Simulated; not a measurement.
**Na2Sc: single-point calculation**

System: Na2Sc (I4/mcm, 6 atoms in the cell).
Method: DFT PBE, scalar-relativistic, plane waves, PAW, no spin polarisation.

The structure was made by swapping elements on the sites of another compound; it need not be a known phase. It belongs to a series of runs on one base structure; here: Cr2B type (I4/mcm, No. 140). Figures and captions count atoms from 1; the log counts them from 0 in places.

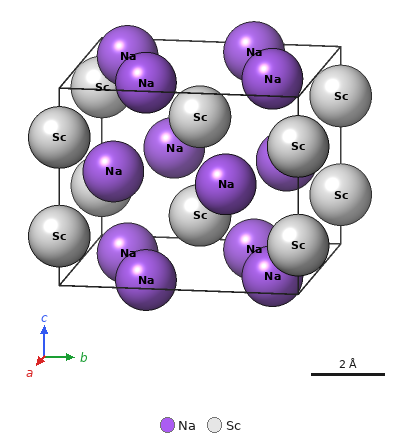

**Figure 1.** The structure as given in the input (spheres-only view of the cell 2 times as large as that of the calculation, set on its symmetry axes, seen slightly off an axis).

The input
```yaml
crystal:
  lattice:
    - [-3.3317731472, 3.3317731472, 2.7733718232]
    - [3.3317731472, -3.3317731472, 2.7733718232]
    - [3.3317731472, 3.3317731472, -2.7733718232]
  atoms:
    - { symbol: Na, position: [0.667, 0.167, 0.834] }
    - { symbol: Na, position: [0.167, 0.333, 0.5] }
    - { symbol: Na, position: [0.333, 0.833, 0.166] }
    - { symbol: Na, position: [0.833, 0.667, 0.5] }
    - { symbol: Sc, position: [0.25, 0.25, 0.0] }
    - { symbol: Sc, position: [0.75, 0.75, 0.0] }
basis:
  ecutwfc: 420
kpoints:
  mp_grid: { grid: [4, 4, 4] }
hamiltonian:
  xc: pbe
scf:
  occupations: { method: gaussian, width: 0.1 }
  lower_state_search: "off"
output:
  forces: true
  stress: true
  eigenvalues: true
```

Hardware: 1 thread of Arm Neoverse V2, 24 GiB of memory available, shared host.

Command:
```bash
dft run input.yaml --threads 1 --pin off --max-ram 2560MiB --backend cpu --events-out ev --progress --plain --runs-dir out
```

The program's output
```
Engine: dft, aarch64-unknown-linux-gnu
Pseudopotentials: kind: paw
Pseudopotential: Na, paw, valence charge 9, recommended cutoff 420 eV (normal), Na.paw
Pseudopotential: Sc, paw, valence charge 11, recommended cutoff 420 eV (normal), Sc.paw
Functional definition: PBE
  parameter kappa = 0.804
  parameter beta = 0.06672455060314922
  exchange = pbe_x(kappa = kappa, mu = beta*pi^2/3)
  correlation = pbe_c(beta = beta)
Crystal: 6 atoms, lattice volume = 123.146 Å³
Basis set: ecut = 420 eV, 2409 PW (Γ), exchange–correlation on 80×80×80 points (8 copies of the dense FFT grid, shifted against one another)
Bands: 35, of which v1, the nominal top of the filled ones, is band 29 counted from 1 (28 counted from 0)
Symmetry: 16 space group operations
Space group: I4/mcm (ITA 140), of the structure as read, at distance tolerance 5.0e-5 Å
k-points: 13 of 64
Non-local potential: Na, projectors of the file, l = 0: 3, l = 1: 2, l = 2: 1
Non-local potential: Sc, projectors of the file, l = 0: 3, l = 1: 2, l = 2: 3, l = 3: 1
PAW form: soft (Blöchl's): semilocal exchange-correlation on the pseudo side does not see the compensation charge
PAW one-centre angular grid: Na, 110 points (default); XC on 64 Gauss nodes
PAW one-centre angular grid: Sc, 590 points (default); XC on 64 Gauss nodes
Initial density: superposition of atomic densities (neutral atoms: chi_scale 0, normalization atom), corrected by the library's trained network
Initial wavefunctions: pseudopotential atomic-orbital guess
Functional: x = pbe(κ = 0.804, μ = 0.2195149727645171), c = pbe(β = 0.06672455060314922)
SCF iter   1: F=—  HF=-10210.980720 eV  |F-HF|=—  |Δ(HF+E_count)|=         —  Δρ=5.06e-3  dr2=5.25e-2  ethr=1.77e-3  ⟨swp⟩=5.3  Hψ=1807  notcnv=0
preconditioner: auto → Kerker (q_TF=auto, 2.407 Å⁻¹)  [metal: Δε(μ)=0.100 eV  Ē_g=2.432 eV  σ=0.100 eV  W_gap=0.45  n_scr=34 (ndim 8)  ℏωp=10.6 eV  f_vac=0.000  D(μ)=3.67/eV (n_scr^D=18)]
SCF iter   2: F=—  HF=-10210.970884 eV  |F-HF|=—  |Δ(HF+E_count)|=   9.84e-3  Δρ=2.37e-3  dr2=1.02e-2  ethr=9.04e-5  ⟨swp⟩=2.0  Hψ=646  notcnv=0  defer=8
SCF iter   3: F=—  HF=-10210.970259 eV  |F-HF|=—  |Δ(HF+E_count)|=   6.25e-4  Δρ=1.08e-3  dr2=2.18e-3  ethr=1.75e-5  ⟨swp⟩=2.0  Hψ=490  notcnv=0  defer=8
SCF iter   4: F=—  HF=-10210.970325 eV  |F-HF|=—  |Δ(HF+E_count)|=   6.57e-5  Δρ=2.39e-4  dr2=1.06e-4  ethr=3.76e-6  ⟨swp⟩=2.0  Hψ=497  notcnv=0  defer=8
SCF iter   5: F=—  HF=-10210.970334 eV  |F-HF|=—  |Δ(HF+E_count)|=   9.61e-6  Δρ=8.76e-5  dr2=1.49e-5  ethr=1.83e-7  ⟨swp⟩=2.2  Hψ=569  notcnv=0  defer=8
SCF iter   6: F=—  HF=-10210.970326 eV  |F-HF|=—  |Δ(HF+E_count)|=   7.94e-6  Δρ=3.71e-5  dr2=1.50e-6  ethr=2.58e-8  ⟨swp⟩=2.0  Hψ=671  notcnv=0  defer=8
SCF iter   7: F=—  HF=-10210.970326 eV  |F-HF|=—  |Δ(HF+E_count)|=   3.96e-7  Δρ=1.20e-5  dr2=3.18e-7  ethr=2.58e-9  ⟨swp⟩=2.0  Hψ=804  notcnv=0  defer=8
SCF iter   8: F=-10210.970326 eV  HF=-10210.970326 eV  |F-HF|=1.45e-8  |Δ(HF+E_count)|=   5.17e-8  Δρ=3.67e-6  dr2=2.92e-8  ethr=1.72e-10  ⟨swp⟩=6.7  Hψ=1587  notcnv=0
SCF 1 converged in 8 iterations: F = -10210.970326 eV  dr2 = 2.92e-8
  greatest PAW one-centre occupation: 1.000 electrons in one spin orbital (limit 2), on the Na atom at site 3 (counted from 0), in its partial waves of l = 0
```

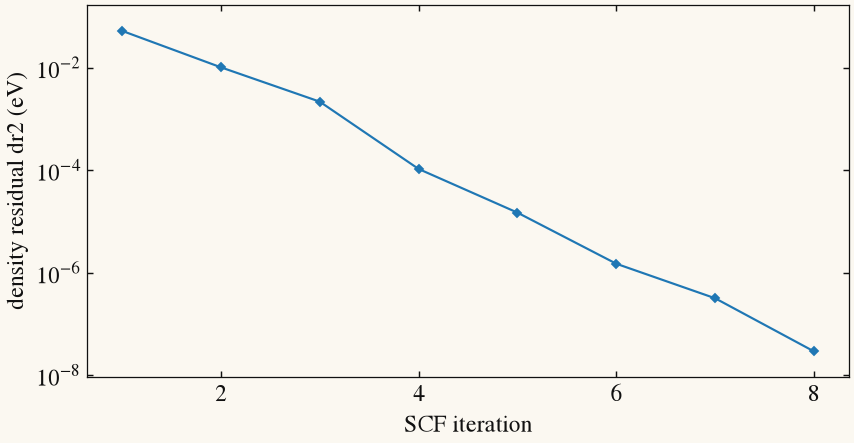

**Figure 2.** Convergence of the self-consistent field: density residual dr2 against the SCF iteration. The residual falls at every step.

```
SCF converged after 8 iterations
Free energy (F): -10210.970326 eV
Harris-Foulkes:  -10210.970326 eV  (|F-HF|=1.45e-8)
Internal energy: -10210.952045 eV  (E = F + TS)
E sigma→0 (E₀):  -10210.961185 eV
Entropy (-TS):   -0.018281 eV (-3.047 meV/atom)
Fermi energy:    7.110145 eV
--- Per-component energies (eV) ---
  E_band       = -1132.556661
  E_kinetic    = 1019.890116
  E_local      = -6803.697060  (includes V_loc(G=0)·N_el)
  E_nonlocal   = 639.516364
  E_hartree    = 2435.114368
  E_xc         = -367.837720
  E_vxc        = -463.247679  (∫ρ·V_xc dr)
  E_paw        = -2966.740077  (= ΣΔE_a)
  E_vpaw       = -395.253665  (= ΣTr[D̂ρ^β])
  E_aug_tail   = -0.000131  (compensation charges beyond the density's cutoff)
  E_ewald      = -4167.197905
  E_smearing   = -0.018281  (= −TS)
  E_closure    = -0.000000  (closes the sum)
  Σ components = -10210.970326   (vs F -10210.970326, Δ=0.00e0)
--- Forces (eV/Å), atoms counted from 1 ---
  atom   1  Na    -0.78527931    -0.78527931     0.00000000
  atom   2  Na     0.78527931    -0.78527931    -0.00000000
  atom   3  Na     0.78527931     0.78527931     0.00000000
  atom   4  Na    -0.78527931     0.78527931    -0.00000000
  atom   5  Sc     0.00000000    -0.00000000     0.00000000
  atom   6  Sc    -0.00000000    -0.00000000     0.00000000
  max |Σ_I F_I| component: 3.33e-16 eV/Å
--- Stress (GPa, compression-positive) ---
       18.279470       0.000000       0.000000
        0.000000      18.279470      -0.000000
        0.000000       0.000000      16.260367
  P = ⅓ Tr σ = 17.6064 GPa (176.064 kbar)
--- Band table (eV; the first three rows and the last of 13) ---
  k-point 0: bands = ["-45.1423", "-45.1346", "-45.1286", "-45.1286", "-42.2328", "-42.1049", "-21.1961", "-21.0642", "-21.0642", "-20.9435", "-20.9435", "-20.2719", "-17.1257", "-17.1257", "-17.1167", "-17.1156", "-17.1109", "-17.1109", "-17.0712", "-17.0710", "-17.0491", "-17.0350", "-16.9899", "-16.9899", "2.3975", "6.4332", "6.4332", "6.5043", "6.6262", "8.1204", "8.1588", "8.9636", "8.9636", "9.1498", "9.1839"]
  k-point 1: bands = ["-45.1406", "-45.1348", "-45.1298", "-45.1286", "-42.2333", "-42.1050", "-21.1929", "-21.0651", "-21.0591", "-20.9441", "-20.9383", "-20.2714", "-17.1378", "-17.1254", "-17.1203", "-17.1172", "-17.1165", "-17.1160", "-17.0621", "-17.0607", "-17.0491", "-17.0383", "-16.9990", "-16.9902", "2.8546", "5.8935", "6.3253", "6.6407", "6.6688", "7.6892", "8.0883", "8.2860", "8.2991", "9.1577", "9.4432"]
  k-point 2: bands = ["-45.1382", "-45.1352", "-45.1314", "-45.1286", "-42.2337", "-42.1050", "-21.1896", "-21.0661", "-21.0541", "-20.9446", "-20.9330", "-20.2708", "-17.1475", "-17.1259", "-17.1238", "-17.1235", "-17.1210", "-17.1154", "-17.0599", "-17.0490", "-17.0470", "-17.0405", "-17.0096", "-16.9906", "3.8230", "4.5786", "6.2260", "6.7052", "7.0067", "7.3916", "7.5904", "8.2713", "8.8048", "8.8122", "8.9806"]
  k-point 12: bands = ["-45.1347", "-45.1347", "-45.1322", "-45.1314", "-42.2346", "-42.1052", "-21.1830", "-21.0563", "-21.0563", "-20.9340", "-20.9340", "-20.2698", "-17.1680", "-17.1544", "-17.1327", "-17.1327", "-17.1127", "-17.1048", "-17.0695", "-17.0472", "-17.0472", "-17.0160", "-17.0050", "-17.0050", "5.0752", "5.5040", "6.0189", "6.0189", "6.6011", "6.9284", "6.9284", "7.6406", "8.0032", "8.2446", "8.4331"]
```

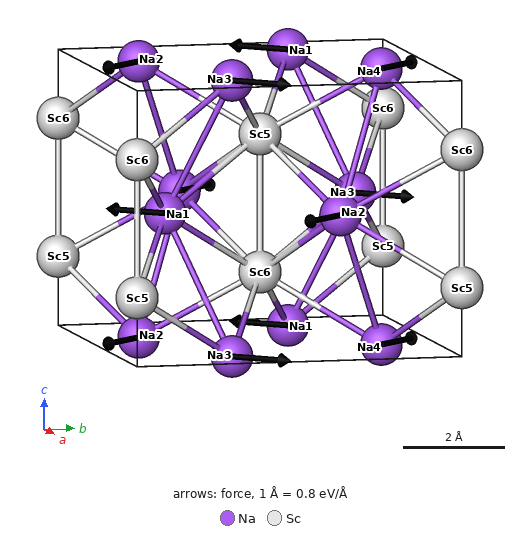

**Figure 3.** Forces on the atoms as black arrows (ball-and-stick view of the cell 2 times as large as that of the calculation, set on its symmetry axes, seen slightly off an axis; atoms are numbered from 1 in the order of the input). The largest act on all 4 Na atoms (1.11 eV/Å). The geometry is not a stationary point of this energy.

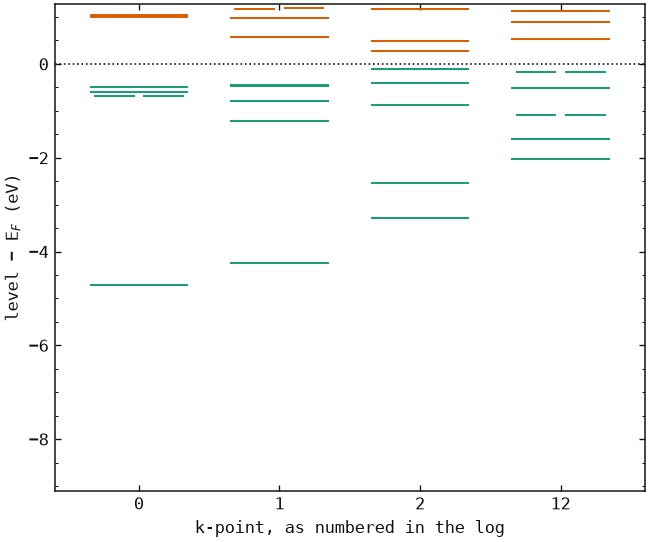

**Figure 4.** Kohn–Sham levels near the Fermi level (dotted) at the few k-points that the log prints; levels within 0.02 eV of each other stand side by side. The system is metallic on the full mesh.

Results in brief

```json
{"quantity": "outcome", "value": "converged"}
{"quantity": "space group (tolerance 0.01 Å)", "value": "I4/mcm (140)"}
{"quantity": "electrons treated", "value": "58"}
{"quantity": "free energy", "value": "−10210.9703 eV"}
{"quantity": "Fermi energy", "value": "7.110 eV"}
{"quantity": "gap on the k-point mesh", "value": "none (metallic)"}
{"quantity": "pressure", "value": "17.61 GPa"}
{"quantity": "largest force (length of the vector)", "value": "1.111 eV/Å"}
{"quantity": "wall time", "value": "3.3 s"}
{"quantity": "peak memory", "value": "0.37 GiB"}
```

The cell is under a pressure of 17.6 GPa at this level, so it is not at its equilibrium volume.
